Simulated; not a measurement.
# One crystal, many levels of theory: SnGe (honeycomb monolayer), part 2 of 2

Which level of theory is worth its cost for the gap of SnGe (honeycomb monolayer)?

Density functionals, hybrids and G0W0, plane waves, PAW. Known limits of the many-body steps: not at the basis limit; coarse mesh for a sheet; no spin-orbit coupling.

So far. Step 5 (HSE06 on the 3×3×1 mesh): The gap stands +0.15 eV against PBEsol. Step 6 (PBE0 on the 3×3×1 mesh): The gap stands +0.77 eV against PBEsol.

In doubt: masses and optical values from hybrid runs of this build are listed as unsure (step 8), which bears on the screening that GW takes from such a start.

**7. G0W0@PBEsol, 6×6×1 mesh, 767 empty bands, screening to 90 eV, PAW set soft_1 files**

Now the one-shot GW correction: screening in the RPA, then the self-energy of the levels asked for. This step takes PAW set soft_1 files.

This step: G0W0 on PBEsol, plane waves, PAW; PAW set soft_1.

File input.yaml:

```yaml
crystal:
  lattice:
    - [4.3015682182, 0.0, 0.0]
    - [-2.1507841091, 3.725267353, 0.0]
    - [0.0, 0.0, 24.7]
  atoms:
    - { symbol: Sn, position: [0.3333333333, 0.6666666667, 0.484847451] }
    - { symbol: Ge, position: [0.6666666667, 0.3333333333, 0.515152549] }
  periodic: [true, true, false]
kpoints:
  mp_grid: { grid: [6, 6, 1] }
hamiltonian:
  xc: pbesol
  pseudopotentials: { kind: paw, paw: { folder: soft_1 }, xc_functional: pbe }
scf:
  occupations: { method: fixed }
  convergence: { dr2_threshold: 1.0e-10 }
gw:
  n_empty_bands: 767
  ecut_chi: 90.0
  qp_bands: [v2, c2]
  qp_kpoints: band_edges
  screening: { model: contour_deformation }
```

Launch:

```console
dft run input.yaml --threads 8 --pin off --max-ram 17510MiB --backend cpu --events-out ev --progress --plain --runs-dir out
```

Numbers of over 12 decimals in the logs are rounded to 6 here.

Output:

```text
[...]
Crystal: 2 atoms, lattice volume = 395.805 Å³
Basis set: ecut = 420 eV, 7673 PW (Γ)
Bands: 18, of which v1, the nominal top of the filled ones, is band 14 counted from 1 (13 counted from 0)
Symmetry: 6 space group operations
[...]
k-points: 7 of 36 (time reversal used)
[...]
1    16     -2.1066    -5.3620    -3.6948    -8.9210  0.5444    -2.2375    -2.2424  root ?
[...]
6    13     -7.7222   -13.8866     2.4474   -11.3481  0.4784    -7.8159    -7.8134  root ?
     6    14     -4.5008   -11.0925    -0.0472   -11.0152  0.5612    -4.6305    -4.6253  root ?
     6    15     -4.3032    -8.3448    -2.4864   -10.7467  0.5675    -4.3855    -4.3877  root ?
     6    16     -0.3598    -3.9166    -3.7486    -7.5417  0.5970    -0.4781    -0.4833  root ?
[key lines of the parts left out:]
SCF converged after 10 iterations
Free energy (F): -10202.149072 eV
Fermi energy:    -4.500768 eV
```

It took 6.4 min on 8 threads of Arm Neoverse V2, shared host; peak memory 14 GiB; 50 min of CPU time.

Numbers from this step:

| Property | Result |
| --- | --- |
| bands summed | 781 |
| plane waves in the screening matrix | 777 |
| G0W0 gap on the mesh | 0.2376 eV |
| k of the valence top | 0.3333, 0.3333, 0 |
| k of the conduction bottom | 0.3333, 0.3333, 0 |
| starting gap on the mesh | 0.1975 eV |
| least direct G0W0 gap on the computed points | 0.2376 eV |

The gap on the mesh goes from 0.20 eV to 0.24 eV, a correction of +0.04 eV. The program marks an edge row as in doubt. Between the two edge states, bare exchange in place of the xc potential would open the gap by 2.48 eV, and correlation takes back 2.44 eV.

**8. G0W0@HSE06, 6×6×1 mesh, 356 empty bands, screening to 54 eV, PAW set soft_1 files**

One-shot GW remembers its start. Another functional's orbitals and levels show by how much. Bands and cutoff are not those of the step before, so part of the change comes from them.

This step: G0W0 on HSE06, plane waves, PAW; PAW set soft_1.

input.yaml, the sections that differ from step 7:

```yaml
hamiltonian:
  xc: hse06
  pseudopotentials: { kind: paw, paw: { folder: soft_1 } }
scf:
  occupations: { method: fixed }
gw:
  n_empty_bands: 356
  ecut_chi: 54.0
  qp_bands: [v2, c2]
  qp_kpoints: band_edges
  screening: { model: contour_deformation }
# crystal, kpoints: as in step 7
```

Output:

```text
[...]
Crystal: 2 atoms, lattice volume = 395.805 Å³
Basis set: ecut = 420 eV, 7673 PW (Γ)
Bands: 18, of which v1, the nominal top of the filled ones, is band 14 counted from 1 (13 counted from 0)
Symmetry: 6 space group operations
[...]
k-points: 7 of 36 (time reversal used)
[...]
5    15     -3.3892    -7.6245    -2.8261   -10.4283  0.5682    -3.4114    -3.4115  root ?
     5    16     -0.8610    -7.3041    -3.8289   -11.1004  0.6052    -0.8932    -0.8936  root
     6    13     -8.2850   -13.9303     2.3208   -11.8458  0.4831    -8.0634    -8.0488  root ?
     6    14     -4.5711   -11.0194     0.1465   -10.8754  0.5808    -4.5686    -4.5686  root ?
     6    15     -4.2343    -8.0777    -2.3093   -10.3892  0.5860    -4.2322    -4.2322  root ?
     6    16     -0.0573    -3.6521    -3.4322    -6.8330  0.6399    -0.2959    -0.3086  root
[key lines of the parts left out:]
Free energy (F): -10323.115775 eV
Fermi energy:    -4.571098 eV
```

Elapsed: 3.8 min, on 8 threads; peak memory 5.5 GiB.

Numbers from this step:

* bands summed: 370
* plane waves in the screening matrix: 383
* G0W0 gap on the mesh: 0.3364 eV
* k of the valence top: 0.3333, 0.3333, 0
* k of the conduction bottom: 0.3333, 0.3333, 0
* starting gap on the mesh: 0.3368 eV
* least direct G0W0 gap on the computed points: 0.3364 eV

Against the run with 6×6×1 mesh, 767 empty bands, screening to 90 eV, PAW set soft_1 files on PBEsol, the gap moves by +0.10 eV, while the start moved by +0.14 eV.

**9. All levels together**

Times are wall times on 8 threads of Arm Neoverse V2, shared host, good to a factor of about two. G0W0 rows are gaps on the mesh, lowered by the amount that the mesh misses the start's edges, a rough step that assumes the same correction there, and left as they are where G0W0 moved an edge. Each GW time includes its own self-consistent start, and the row with a band path holds that path's cost.

| level | mesh | empty bands, cutoff | gap (eV) | least direct gap (eV) | time |
| --- | --- | --- | --- | --- | --- |
| PBEsol | 6×6×1 | - | 0.20 | 0.20 | 2.4 s |
| PBEsol+SOC | 6×6×1 | - | 0.17 | 0.17 | 12 s |
| r2SCAN | 6×6×1 | - | 0.25 | 0.25 | 3.3 s |
| HSE06 | 3×3×1 | - | 0.35 | 0.35 | 14 s |
| PBE0 | 3×3×1 | - | 0.97 | 0.97 | 14 s |
| G0W0@PBEsol | 6×6×1 | 767, 90 eV | 0.24 | - | 6.4 min |
| G0W0@HSE06 | 6×6×1 | 356, 54 eV | 0.34 | - | 3.8 min |

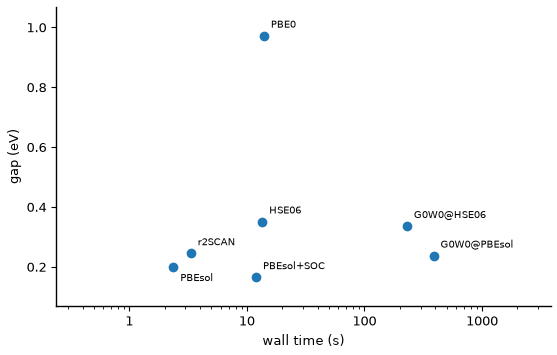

Gap against wall time for each level.

**10. Summary of results**

```
PBEsol           : 0.20 eV
PBEsol+SOC       : 0.17 eV
r2SCAN           : 0.25 eV
HSE06            : 0.35 eV
PBE0             : 0.97 eV
G0W0@PBEsol      : 0.24 eV (781 bands)
G0W0@HSE06       : 0.34 eV (370 bands)
how G0W0 is read : gap on the mesh, lowered by the amount that the mesh misses the start's edges, a rough step that assumes the same correction there
known limits     : not at the basis limit; coarse mesh for a sheet; no spin-orbit coupling
```

In words: The lowest rung within 0.25 eV of G0W0@PBEsol is PBEsol (0.20 eV). Of the functionals, r2SCAN lies nearest G0W0@PBEsol (+0.01 eV), at 0.0086 times its time. The G0W0 values span 0.10 eV over their starting points, which themselves span 0.14 eV; the highest and lowest are at different counts of bands, so the spread is not like for like. PBE0 lies 0.62 eV above HSE06, from the long-range exchange that HSE06 screens away. Spin-orbit coupling changes the PBEsol gap by −0.03 eV; only rows marked SOC hold it. The G0W0 rows differ in bands and cutoff, so their differences hold a basis part of either sign. Bands and cutoff are finite, so the gap is not at the basis limit. The miss can reach some tenths of an eV and take either sign; the mesh is an error of its own. The mesh in the plane is coarse for a sheet; gap and any exciton binding can still move on denser ones. The program marks a band-edge row as in doubt, so the gap is less sure than its digits.

[Paths, hosts, dates, memory and timing lines, banners, echoed tables and standing remarks are left out of the program output.]

[Logs are printed without paths, hosts, clocks, repeated set-up lines and the standing remarks that a program may print on its own settings, such as how far it seeks lower states.]

[Runs of the session that timed out or met a known fault of the program may be left out.]

[Cells called generated may have been cut or substituted from an entry of the Crystallography Open Database or the Materials Project.]

[Hosts, paths, dates, database ids (printed as entryN), source tags and the programs' standing remarks are cut or masked in the printed files.]
